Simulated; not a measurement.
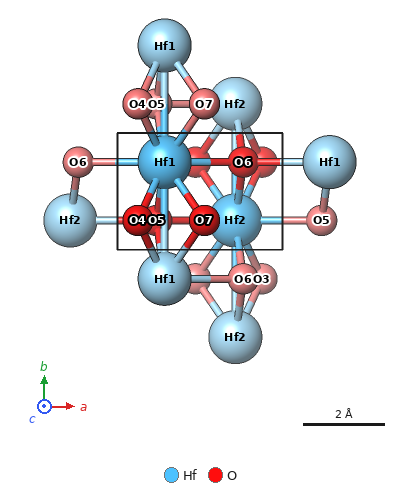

The structure (ball-and-stick view of the cell of the calculation, along the c axis; neighbours outside the cell are drawn fainter; atoms are numbered from 1 in the order of the input). An atom can appear more than once, as a periodic image.

# Run report: HfO₃, single-point calculation

HfO₃ (P2₁/m, 8 atoms in the cell), computed with DFT PBEsol, scalar-relativistic, plane waves, PAW, no spin polarisation.

Figures and captions count atoms from 1; the log counts them from 0 in places.

### The input
```yaml
crystal:
  lattice:
    - [4.1533105377, 0.0, 0.0]
    - [0.0, 2.9114240734, 0.0]
    - [-0.9755338829, 0.0, 7.3531827878]
  atoms:
    - { symbol: Hf, position: [0.28558485, 0.75, 0.65135954] }
    - { symbol: Hf, position: [0.71441515, 0.25, 0.34864046] }
    - { symbol: O, position: [0.87572904, 0.75, 0.17818478] }
    - { symbol: O, position: [0.12427096, 0.25, 0.82181522] }
    - { symbol: O, position: [0.23770236, 0.25, 0.44809899] }
    - { symbol: O, position: [0.76229764, 0.75, 0.55190101] }
    - { symbol: O, position: [0.52715722, 0.25, 0.82195145] }
    - { symbol: O, position: [0.47284278, 0.75, 0.17804855] }
basis:
  ecutwfc: 420
kpoints:
  mp_grid: { grid: [4, 6, 4] }
hamiltonian:
  xc: pbesol
scf:
  occupations: { method: gaussian, width: 0.1 }
output:
  forces: true
  stress: true
  eigenvalues: true
```

Run on 4 threads of Intel Xeon (Granite Rapids), 32 GiB of memory available, shared host.

Command:
```bash
dft run input.yaml --threads 4 --pin off --max-ram 12288MiB --backend cpu --events-out ev --progress --plain --runs-dir out
```

### The program's output
```
Engine: dft, x86_64-unknown-linux-gnu
Pseudopotentials: kind: paw
Pseudopotential: Hf, paw, valence charge 26, recommended cutoff 420 eV (normal), Hf.paw
Pseudopotential: O, paw, valence charge 6, recommended cutoff 420 eV (normal), O.paw
Functional definition: PBEsol
  exchange = pbesol_x
  correlation = pbesol_c
Crystal: 8 atoms, lattice volume = 88.915 Å³
Basis set: ecut = 420 eV, 1731 PW (Γ), exchange–correlation on 60×40×100 points (8 copies of the dense FFT grid, shifted against one another)
Bands: 53, of which v1, the nominal top of the filled ones, is band 44 counted from 1 (43 counted from 0)
Symmetry: 4 space group operations
Space group: P21/m (ITA 11), of the structure as read, at distance tolerance 4.5e-5 Å
k-points: 40 of 96
Non-local potential: Hf, projectors of the file, l = 0: 3, l = 1: 2, l = 2: 2, l = 3: 3
Non-local potential: O, projectors of the file, l = 0: 2, l = 1: 2, l = 2: 1
PAW form: soft (Blöchl's): semilocal exchange-correlation on the pseudo side does not see the compensation charge
PAW frozen core: Hf, regenerated for the run's functional, and the local potential with it (the file was generated under x = pbe(κ = 0.804, μ = 0.2195149727645171), c = pbe(β = 0.06672455060314922))
PAW frozen core: O, regenerated for the run's functional, and the local potential with it (the file was generated under x = pbe(κ = 0.804, μ = 0.2195149727645171), c = pbe(β = 0.06672455060314922))
PAW one-centre angular grid: Hf, 590 points (default); XC on 64 Gauss nodes
PAW one-centre angular grid: O, 110 points (default); XC on 64 Gauss nodes
Initial density: superposition of atomic densities (neutral atoms: chi_scale 0, normalization atom), corrected by the library's trained network
Initial wavefunctions: pseudopotential atomic-orbital guess
Functional: x = pbesol(κ = 0.804, μ = 0.12345679012345678), c = pbesol(β = 0.046)
SCF iter   1: F=—  HF=-34564.232645 eV  |F-HF|=—  |Δ(HF+E_count)|=         —  Δρ=2.52e-2  dr2=6.50e-1  ethr=1.77e-3  ⟨swp⟩=5.9  Hψ=7188  notcnv=0  defer=7
preconditioner: auto → Resta (q_TF=auto, 2.724 Å⁻¹)  ε∞=5.5  [insulator: Δε(μ)=1.971 eV  Ē_g=17.046 eV  σ=0.100 eV  W_gap=1.00  n_scr=30 (ndim 8)  ℏωp=36.1 eV  f_vac=0.142  D(μ)=0.00/eV (n_scr^D=0)  ε∞_Penn≈5.5]
SCF iter   2: F=—  HF=-34564.084902 eV  |F-HF|=—  |Δ(HF+E_count)|=   1.48e-1  Δρ=5.35e-3  dr2=1.27e-2  ethr=7.38e-4  ⟨swp⟩=2.0  Hψ=3322  notcnv=0  defer=150
SCF iter   3: F=—  HF=-34564.082218 eV  |F-HF|=—  |Δ(HF+E_count)|=   2.68e-3  Δρ=2.69e-3  dr2=4.79e-3  ethr=1.45e-5  ⟨swp⟩=2.2  Hψ=3505  notcnv=0  defer=110
automatic band count: iteration 3 solves 52 bands in place of 53: the levels show a gap, and the empty bands left out lie too high to hold charge; the band table lists the bands solved (type scf.n_extra_bands for more)
SCF iter   4: F=—  HF=-34564.081800 eV  |F-HF|=—  |Δ(HF+E_count)|=   4.18e-4  Δρ=1.11e-3  dr2=8.34e-4  ethr=5.44e-6  ⟨swp⟩=2.0  Hψ=3154  notcnv=0  defer=110
SCF iter   5: F=—  HF=-34564.081579 eV  |F-HF|=—  |Δ(HF+E_count)|=   2.21e-4  Δρ=3.18e-4  dr2=8.22e-5  ethr=9.47e-7  ⟨swp⟩=2.0  Hψ=3378  notcnv=0  defer=110
SCF iter   6: F=—  HF=-34564.081389 eV  |F-HF|=—  |Δ(HF+E_count)|=   1.90e-4  Δρ=3.30e-4  dr2=8.11e-5  ethr=9.34e-8  ⟨swp⟩=2.0  Hψ=3730  notcnv=0  defer=110
SCF iter   7: F=—  HF=-34564.081381 eV  |F-HF|=—  |Δ(HF+E_count)|=   8.47e-6  Δρ=7.59e-5  dr2=5.51e-6  ethr=9.22e-8  ⟨swp⟩=2.0  Hψ=3250  notcnv=0  defer=110
SCF iter   8: F=—  HF=-34564.081381 eV  |F-HF|=—  |Δ(HF+E_count)|=   5.97e-7  Δρ=4.66e-5  dr2=1.63e-6  ethr=6.26e-9  ⟨swp⟩=2.0  Hψ=3337  notcnv=0  defer=110
SCF iter   9: F=—  HF=-34564.081381 eV  |F-HF|=—  |Δ(HF+E_count)|=   7.50e-8  Δρ=9.89e-6  dr2=1.04e-7  ethr=1.85e-9  ⟨swp⟩=2.0  Hψ=3329  notcnv=0  defer=110
SCF iter  10: F=-34564.081381 eV  HF=-34564.081381 eV  |F-HF|=1.85e-8  |Δ(HF+E_count)|=   6.14e-8  Δρ=4.62e-6  dr2=2.70e-8  ethr=1.14e-10  ⟨swp⟩=9.6  Hψ=8956  notcnv=0
SCF 1 converged in 10 iterations: F = -34564.081381 eV  dr2 = 2.70e-8
  greatest PAW one-centre occupation: 0.998 electrons in one spin orbital (limit 2), on the Hf atom at site 1 (counted from 0), in its partial waves of l = 3
```

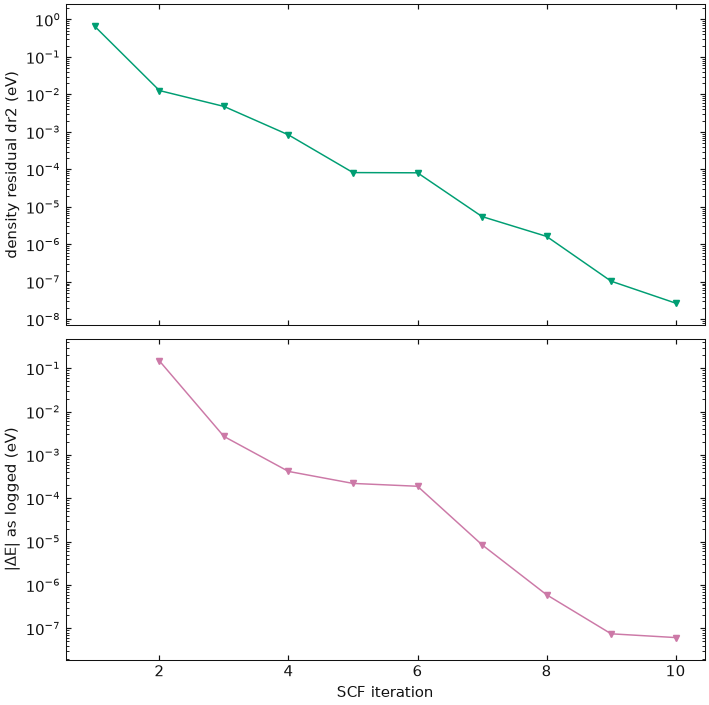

Convergence of the self-consistent field: density residual dr2 and size of the energy change against the SCF iteration. The residual falls at every step.

```
SCF converged after 10 iterations
Free energy (F): -34564.081381 eV
Harris-Foulkes:  -34564.081381 eV  (|F-HF|=1.85e-8)
Internal energy: -34564.081381 eV  (E = F + TS)
E sigma→0 (E₀):  -34564.081381 eV
Fermi energy:    11.580382 eV
--- Per-component energies (eV) ---
  E_band       = -191.933611
  E_kinetic    = 1891.695744
  E_local      = -17105.063654  (includes V_loc(G=0)·N_el)
  E_nonlocal   = -2182.814596
  E_hartree    = 7834.988010
  E_xc         = -1032.656292
  E_vxc        = -1093.031370  (∫ρ·V_xc dr)
  E_paw        = -14526.834821  (= ΣΔE_a)
  E_vpaw       = 2627.294012  (= ΣTr[D̂ρ^β])
  E_aug_tail   = 0.014122  (compensation charges beyond the density's cutoff)
  E_ewald      = -9446.123804
  E_core_change = 2.713911  (= ΣΔE_core)
  E_smearing   = -0.000000  (= −TS)
  E_closure    = -0.000000  (closes the sum)
  Σ components = -34564.081381   (vs F -34564.081381, Δ=0.00e0)
--- Forces (eV/Å), atoms counted from 1 ---
  atom   1  Hf    -0.00134853     0.00000000     1.25885765
  atom   2  Hf     0.00134853     0.00000000    -1.25885765
  atom   3  O     -2.55576908     0.00000000     0.04062216
  atom   4  O      2.55576908     0.00000000    -0.04062216
  atom   5  O      0.00924374     0.00000000    -0.23657182
  atom   6  O     -0.00924374     0.00000000     0.23657182
  atom   7  O     -2.55743997     0.00000000    -0.07236861
  atom   8  O      2.55743997     0.00000000     0.07236861
  max |Σ_I F_I| component: 2.36e-16 eV/Å
--- Stress (GPa, compression-positive) ---
      -13.702579       0.000000      -0.003587
        0.000000      35.990886       0.000000
       -0.003586       0.000000       5.950855
  P = ⅓ Tr σ = 9.4131 GPa (94.131 kbar)
--- Band table (eV; the first three rows and the last of 40) ---
  k-point 0: bands = ["-49.0183", "-48.9952", "-18.3820", "-18.0523", "-17.9161", "-17.7119", "-17.5355", "-17.4629", "-8.7970", "-8.2148", "-6.1714", "-5.9527", "-3.7478", "-3.7297", "1.1365", "1.1542", "1.1764", "1.1777", "1.1807", "1.1992", "1.2032", "1.2257", "1.2336", "1.2533", "1.2539", "1.2586", "1.2616", "1.2669", "4.7846", "5.1854", "5.8593", "5.8653", "6.4630", "7.0795", "7.4984", "8.2094", "8.9615", "9.6479", "10.0242", "10.1813", "10.2447", "10.3192", "10.5511", "10.5785", "14.6006", "14.6123", "14.6986", "15.3366", "17.9837", "18.5240", "18.6114", "18.6878"]
  k-point 1: bands = ["-49.0183", "-48.9952", "-18.3808", "-18.0537", "-17.9161", "-17.7119", "-17.5355", "-17.4630", "-8.7488", "-8.2789", "-6.1523", "-5.9536", "-3.7460", "-3.7315", "1.1318", "1.1606", "1.1763", "1.1779", "1.1806", "1.1994", "1.2033", "1.2257", "1.2338", "1.2533", "1.2539", "1.2586", "1.2616", "1.2671", "4.8183", "5.1575", "5.5981", "5.8594", "6.7978", "7.1051", "7.4563", "8.3009", "8.9956", "9.4485", "10.0241", "10.1618", "10.2495", "10.3149", "10.5225", "10.6068", "14.5852", "14.6280", "14.6593", "15.3793", "17.9858", "18.5059", "18.6733", "18.7638"]
  k-point 2: bands = ["-49.0183", "-48.9952", "-18.3797", "-18.0550", "-17.9161", "-17.7120", "-17.5355", "-17.4630", "-8.6836", "-8.3597", "-6.1334", "-5.9546", "-3.7434", "-3.7341", "1.1287", "1.1654", "1.1761", "1.1780", "1.1804", "1.1995", "1.2032", "1.2257", "1.2341", "1.2533", "1.2538", "1.2586", "1.2618", "1.2671", "4.8902", "5.0641", "5.4619", "5.8593", "7.0228", "7.1376", "7.4077", "8.4789", "9.0299", "9.1672", "10.0239", "10.1420", "10.2528", "10.3109", "10.5104", "10.6184", "14.5769", "14.6286", "14.6363", "15.4122", "17.9875", "18.5006", "18.6826", "18.8591"]
  k-point 39: bands = ["-48.9339", "-48.9339", "-18.9316", "-18.9316", "-17.7903", "-17.7903", "-17.7044", "-17.7044", "-7.8972", "-7.8972", "-5.5974", "-5.5974", "-4.4012", "-4.4012", "1.1563", "1.1563", "1.2089", "1.2089", "1.2166", "1.2166", "1.2234", "1.2234", "1.2386", "1.2386", "1.2627", "1.2627", "1.2796", "1.2796", "5.2535", "5.2535", "7.2655", "7.2655", "7.5736", "7.5736", "7.8400", "7.8400", "8.3418", "8.3418", "8.4878", "8.4878", "9.1602", "9.1602", "9.8584", "9.8584", "12.8036", "12.8036", "18.0857", "18.0857", "18.2343", "18.2343", "18.8478", "18.8478"]
```

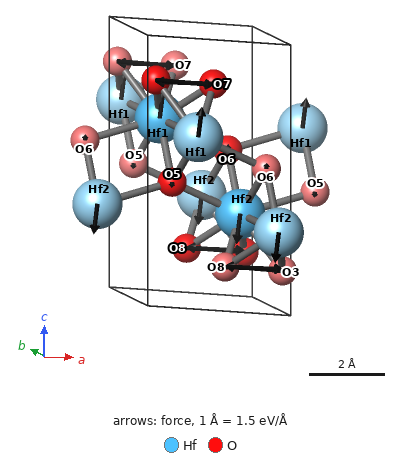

Forces on the atoms as black arrows (ball-and-stick view of the cell of the calculation, seen slightly off an axis; neighbours outside the cell are drawn fainter; atoms are numbered from 1 in the order of the input). The largest act on O3, O4, O7, O8 (2.56 eV/Å); Hf1, Hf2 (1.26 eV/Å). The geometry is not a stationary point of this energy.

### Key numbers

```csv
quantity,value
outcome,converged
space group (tolerance 0.01 Å),P2₁/m (11)
electrons treated,88
free energy,−34564.0814 eV
Fermi energy,11.580 eV
gap on the k-point mesh,1.92 eV
pressure,9.41 GPa
largest force (length of the vector),2.558 eV/Å
wall time,1.7 s (CPU time 5.8 s)
peak memory,0.55 GiB
```

Spin–orbit coupling is left out, which matters for Hf.
